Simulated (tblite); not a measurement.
**One shape, several levels: C3H3FSZn (SMILES F[C]1([ZnH])C=CS1)**

Aim: a comparison of 3 runs (GFN2-xTB, GFN1-xTB, IPEA1-xTB) of C3H3FSZn. 

Program for the calculation: tblite 0.8.0.

31 further runs of the same task are left out: 31 set aside as unsound or not needed.

## 1. Starting point

C3H3FSZn has 9 atoms, charge 0, and is taken as a singlet. SMILES: `F[C]1([ZnH])C=CS1`. The C4–H8 distance was set to 1.612 Å, away from the relaxed value. At this shape a bond of the SMILES string is far longer than usual.

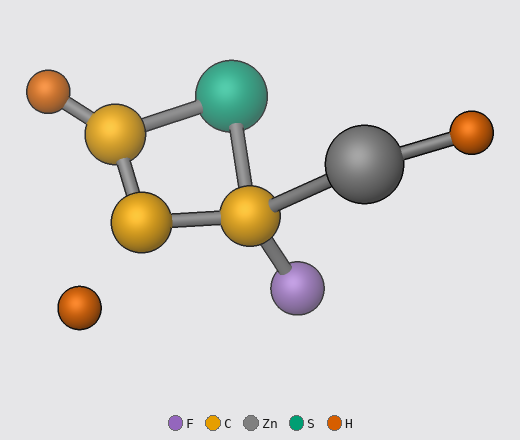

Viewed from a chosen angle; fluorine purple, carbon amber, zinc grey, sulfur teal, hydrogen orange.

## 2. Energy and gradient at GFN2-xTB (run 1)

input.xyz reads:

```xyz
9

F     -0.047809    -1.238678     1.527645
C      0.314921    -0.417878     0.472925
Zn     2.006391     0.369062     1.204745
C     -0.719619    -0.000098    -0.489235
C     -0.172129    -0.469688    -1.616895
S      1.182041    -1.365348    -0.924405
H      3.303081     0.161702     1.942325
H     -2.020170     0.908960    -0.206820
H     -0.378709    -0.372098    -2.663375
```

job.py reads:

```python
import json
import numpy as np
from tblite.interface import Calculator
from tblite.interface import symbols_to_numbers

symbols = list(map(str, np.loadtxt("input.xyz", skiprows=2, usecols=0, dtype=str, ndmin=1)))
numbers = np.array(symbols_to_numbers(symbols))
positions = np.loadtxt("input.xyz", skiprows=2, usecols=(1, 2, 3), ndmin=2) / 0.5291772

calc = Calculator("GFN2-xTB", numbers, positions, charge=0, uhf=0)
calc.set("accuracy", 0.1)
result = calc.singlepoint()

print(f"E(total): {result.get('energy'):.8f} Eh")
eps = np.atleast_2d(result.get("orbital-energies")) * 27.211386
occ = np.atleast_2d(result.get("orbital-occupations"))
filled = occ.sum(axis=0) if eps.shape[0] == 1 else occ[0]
homo = np.nonzero(filled > 0.5)[0].max()
print("  MO   occupation   energy/eV")
for i in range(max(0, homo - 4), min(eps.shape[1], homo + 5)):
    print(f"{i + 1:4d} {filled[i]:10.4f} {eps[0, i]:12.4f}")
mu = result.get("dipole") * 2.541746
print(f"|mu|: {np.linalg.norm(mu):.4f} D, components " + " ".join(f"{c:.4f}" for c in mu))
q = result.get("charges")
g = result.get("gradient")
print("atom     charge      dE/dx        dE/dy        dE/dz   (Eh/bohr)")
for i, s in enumerate(symbols):
    print(f"{s:<2}{i + 1:<3} {q[i]:9.4f} {g[i, 0]:12.7f} {g[i, 1]:12.7f} {g[i, 2]:12.7f}")
print(f"gradient norm {np.linalg.norm(g):.6f} Eh/bohr")
out = {k: np.asarray(result.get(k)).tolist() for k in ("energy", "gradient", "charges", "dipole", "orbital-energies", "orbital-occupations")}
out.update(symbols=symbols, positions=(positions * 0.529177210903).tolist())
json.dump(out, open("results.json", "w"))
```

Launch:

```bash
$ python job.py
```

Output:

```text
------------------------------------------------------------
  cycle        total energy    energy error   density error
------------------------------------------------------------
      1     -15.93073432762  -1.6046136E+01   3.9978921E-01
      2     -16.28353364205  -3.5279931E-01   3.1757062E-01
      3     -16.29156375494  -8.0301129E-03   1.5655373E-01
      4     -16.24292323340   4.8640522E-02   9.4518531E-02
      5     -16.32697959242  -8.4056359E-02   1.4523345E-02
      6     -16.32742557341  -4.4598098E-04   1.2330465E-02
      7     -16.32800687095  -5.8129754E-04   4.0295560E-03
      8     -16.32804957613  -4.2705181E-05   1.7361526E-03
      9     -16.32805965039  -1.0074265E-05   7.3600424E-04
     10     -16.32805975298  -1.0258329E-07   2.9599044E-04
     11     -16.32805986844  -1.1546602E-07   1.3002647E-04
     12     -16.32805993414  -6.5694529E-08   5.1896778E-05
     13     -16.32805994339  -9.2551851E-09   1.4719998E-05
     14     -16.32805994349  -9.8456354E-11   7.9818455E-06
     15     -16.32805994354  -5.3638871E-11   2.7870945E-06
     16     -16.32805994355  -5.1905147E-12   5.4221741E-07
------------------------------------------------------------

 total:                                   0.013 sec
E(total): -16.32805994 Eh
  MO   occupation   energy/eV
  11     2.0000     -12.9824
  12     2.0000     -12.4535
  13     2.0000     -11.6926
  14     2.0000     -10.8178
  15     2.0000     -10.4039
  16     0.0000      -7.1633
  17     0.0000      -6.7980
  18     0.0000      -6.3518
  19     0.0000      -5.8341
|mu|: 2.6882 D, components 0.4876 2.5797 -0.5778
atom     charge      dE/dx        dE/dy        dE/dz   (Eh/bohr)
F 1     -0.2117   -0.0009253   -0.0004794    0.0011069
C 2      0.1113    0.0081979   -0.0057353   -0.0046353
Zn3      0.2539    0.0002664   -0.0002567   -0.0001815
C 4     -0.0264    0.0461290   -0.0306392   -0.0101231
C 5      0.0050    0.0115666   -0.0090245    0.0005962
S 6     -0.1354    0.0035671   -0.0010654   -0.0019891
H 7     -0.0312    0.0002154   -0.0000333    0.0000924
H 8     -0.0202   -0.0690191    0.0470537    0.0150007
H 9      0.0548    0.0000019    0.0001801    0.0001328
gradient norm 0.103583 Eh/bohr
```

It took 0.37 s on 1 thread of Intel Xeon at 2.50GHz (Skylake/Cascade Lake), shared host.

## 3. Energy and forces at GFN1-xTB (run 2)

job.py reads:

```python
import json
import numpy as np
from tblite.interface import Calculator

symbols = ["F", "C", "Zn", "C", "C", "S", "H", "H", "H"]
numbers = np.array([9, 6, 30, 6, 6, 16, 1, 1, 1])
positions = np.array([
    [-0.047809, -1.238678, 1.527645],
    [0.314921, -0.417878, 0.472925],
    [2.006391, 0.369062, 1.204745],
    [-0.719619, -0.000098, -0.489235],
    [-0.172129, -0.469688, -1.616895],
    [1.182041, -1.365348, -0.924405],
    [3.303081, 0.161702, 1.942325],
    [-2.020170, 0.908960, -0.206820],
    [-0.378709, -0.372098, -2.663375],
]) / 0.52917721

tb = Calculator("GFN1-xTB", numbers, positions, charge=0, uhf=0)
tb.set("verbosity", 0)
tb.set("accuracy", 0.1)
sp = tb.singlepoint()

print(f"Total energy: {sp.get('energy'):.8f} Eh")
eps = np.atleast_2d(sp.get("orbital-energies")) * 27.211386
occ = np.atleast_2d(sp.get("orbital-occupations"))
filled = occ.sum(axis=0) if eps.shape[0] == 1 else occ[0]
homo = np.nonzero(filled > 0.5)[0].max()
print("  MO   occupation   energy/eV")
for i in range(max(0, homo - 4), min(eps.shape[1], homo + 5)):
    print(f"{i + 1:4d} {filled[i]:10.4f} {eps[0, i]:12.4f}")
mu = sp.get("dipole") * 2.541746
print(f"dipole: {np.linalg.norm(mu):.4f} D, components " + " ".join(f"{c:.4f}" for c in mu))
q = sp.get("charges")
g = sp.get("gradient")
print("atom     charge      dE/dx        dE/dy        dE/dz   (Eh/bohr)")
for i, s in enumerate(symbols):
    print(f"{s:<2}{i + 1:<3} {q[i]:9.4f} {g[i, 0]:12.7f} {g[i, 1]:12.7f} {g[i, 2]:12.7f}")
print(f"gradient norm {np.linalg.norm(g):.6f} Eh/bohr")
out = {k: np.asarray(sp.get(k)).tolist() for k in ("energy", "gradient", "charges", "dipole", "orbital-energies", "orbital-occupations")}
out.update(symbols=symbols, positions=(positions * 0.529177210903).tolist())
json.dump(out, open("results.json", "w"))
```

Launch:

```bash
$ python job.py
```

Output:

```text
Total energy: -17.44160409 Eh
  MO   occupation   energy/eV
  11     2.0000     -13.1652
  12     2.0000     -12.8520
  13     2.0000     -12.0963
  14     2.0000     -10.8963
  15     2.0000     -10.7728
  16     0.0000      -6.9133
  17     0.0000      -6.3237
  18     0.0000      -6.1329
  19     0.0000      -6.0133
dipole: 2.9094 D, components 0.4828 2.4854 -1.4333
atom     charge      dE/dx        dE/dy        dE/dz   (Eh/bohr)
F 1     -0.2721    0.0006611   -0.0051756    0.0116459
C 2      0.1717    0.0032275    0.0034103   -0.0054594
Zn3      0.3450    0.0015613   -0.0015168    0.0025809
C 4     -0.0754    0.0593200   -0.0355164   -0.0138057
C 5      0.0188    0.0061986   -0.0031945   -0.0039914
S 6     -0.0979    0.0088749   -0.0076122   -0.0097612
H 7     -0.1174   -0.0062556    0.0004678   -0.0025128
H 8     -0.0082   -0.0746013    0.0512648    0.0169786
H 9      0.0355    0.0010135   -0.0021274    0.0043251
gradient norm 0.118512 Eh/bohr
```

Run time: 0.45 s. Hardware: 1 thread of Intel Xeon at 2.50GHz (Skylake/Cascade Lake), shared host.

## 4. Energy and gradient at IPEA1-xTB (run 3)

xtb_job.py reads:

```python
import json
import numpy as np
from tblite.interface import Calculator

symbols = ["F", "C", "Zn", "C", "C", "S", "H", "H", "H"]
numbers = np.array([9, 6, 30, 6, 6, 16, 1, 1, 1])
positions = np.array([  # bohr
    [-0.090346, -2.340762, 2.886831],
    [0.595114, -0.789675, 0.893699],
    [3.791529, 0.697426, 2.276638],
    [-1.359883, -0.000185, -0.924520],
    [-0.325277, -0.887582, -3.055489],
    [2.233734, -2.580134, -1.746872],
    [6.241918, 0.305572, 3.670462],
    [-3.817568, 1.717685, -0.390833],
    [-0.715656, -0.703163, -5.033049],
])

xtb = Calculator("IPEA1-xTB", numbers, positions, charge=0, uhf=0)
xtb.set("verbosity", 0)
xtb.set("accuracy", 0.1)
xtb.add("spin-polarization", 1.0)
res = xtb.singlepoint()

print(f"E(total): {res.get('energy') * 627.5095:.8f} kcal/mol")
eps = np.atleast_2d(res.get("orbital-energies")) * 27.211386
occ = np.atleast_2d(res.get("orbital-occupations"))
filled = occ.sum(axis=0) if eps.shape[0] == 1 else occ[0]
homo = np.nonzero(filled > 0.5)[0].max()
print(f"HOMO {eps[0, homo]:.4f} eV")
if homo + 1 < eps.shape[1]:
    print(f"LUMO {eps[0, homo + 1]:.4f} eV, gap {eps[0, homo + 1] - eps[0, homo]:.4f} eV")
mu = res.get("dipole") * 2.541746
print(f"|mu|: {np.linalg.norm(mu):.4f} D, components " + " ".join(f"{c:.4f}" for c in mu))
q = res.get("charges")
g = res.get("gradient")
print("atom     charge      dE/dx        dE/dy        dE/dz   (Eh/bohr)")
for i, s in enumerate(symbols):
    print(f"{s:<2}{i + 1:<3} {q[i]:9.4f} {g[i, 0]:12.7f} {g[i, 1]:12.7f} {g[i, 2]:12.7f}")
print(f"gradient norm {np.linalg.norm(g):.6f} Eh/bohr")
out = {k: np.asarray(res.get(k)).tolist() for k in ("energy", "gradient", "charges", "dipole", "orbital-energies", "orbital-occupations")}
out.update(symbols=symbols, positions=(positions * 0.529177210903).tolist())
json.dump(out, open("results.json", "w"))
```

Launch:

```bash
$ python xtb_job.py
```

Output:

```text
E(total): -11645.79331965 kcal/mol
HOMO -10.8664 eV
LUMO -7.3563 eV, gap 3.5101 eV
|mu|: 3.4317 D, components -0.2203 2.7061 -2.0988
atom     charge      dE/dx        dE/dy        dE/dz   (Eh/bohr)
F 1     -0.1873   -0.0023197   -0.0099678    0.0233619
C 2      0.0756    0.0154449    0.0044127   -0.0144282
Zn3      0.2457    0.0032734    0.0010385    0.0082068
C 4     -0.0296    0.0603510   -0.0383203   -0.0138588
C 5     -0.0060    0.0226606   -0.0184697   -0.0052152
S 6     -0.0945    0.0091533   -0.0108252   -0.0199290
H 7     -0.0791   -0.0058464    0.0004003   -0.0024427
H 8      0.0141   -0.1025998    0.0705142    0.0229019
H 9      0.0610   -0.0001173    0.0012172    0.0014032
gradient norm 0.155067 Eh/bohr
```

It took 0.35 s on 1 thread of Intel Xeon at 2.50GHz (Skylake/Cascade Lake), shared host.

## 5. Overview of the runs

```tsv
run	level	spin polarization	energy (Eh)	dipole moment (D)	HOMO energy (eV)	LUMO energy (eV)	wall time
1	GFN2-xTB	–	-16.328060	2.69	-10.40	-7.16	0.37 s
2	GFN1-xTB	–	-17.441604	2.91	-10.77	-6.91	0.45 s
3	IPEA1-xTB	1	-18.558752	3.43	-10.87	-7.36	0.35 s
```

## 6. Outcome

```
                       quantity         value
            run 3: total energy  -18.55875 Eh
           run 3: dipole moment        3.43 D
             run 3: HOMO energy     -10.87 eV
             run 3: LUMO energy      -7.36 eV
           run 3: HOMO–LUMO gap       3.51 eV
run 3: largest force on an atom    6.509 eV/Å
```

What this shows: The dipole moment (its size) runs from 2.69 D (GFN2-xTB) to 3.43 D (IPEA1-xTB). The HOMO–LUMO gap runs from 3.24 eV (GFN2-xTB) to 3.86 eV (GFN1-xTB). Force-field and semi-empirical energies have zeros of their own, so their totals don't compare. All runs together took 1.2 s, the longest 0.45 s.
